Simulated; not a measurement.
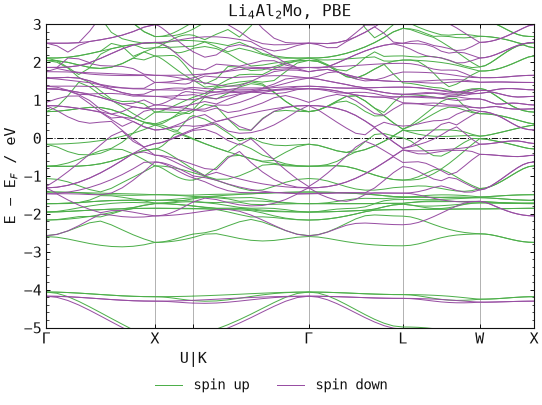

Band structure. Energies are counted from the Fermi level.

Q: What lattice type does the k path imply?

A: A face-centred cubic lattice: the path Γ–X–U|K–Γ–L–W–X runs through the special points of its Brillouin zone.

Structure: Li4Al2Mo, space group Fd-3m, 14 atoms in the cell.

Method: DFT PBE, scalar-relativistic, plane waves, PAW, spin-polarised, 6×6×6 k mesh, Gaussian smearing of 0.1 eV.

Q: Does this material conduct, going by its bands?

A: A metal: bands cross the Fermi level along this path.

Q: Which levels at Γ lie nearest to the Fermi level?

A: At Γ the nearest levels lie 0.16 eV below and 0.69 eV above the Fermi level.

The structure is an invented one, so it need not be a known or stable phase.

The run behind this (14 atoms in its input, 3 SCF iterations) took 3.8 min on one thread of Arm Neoverse V1, with a peak memory of 1.5 GiB. The host was shared with other jobs. The program was a development build.
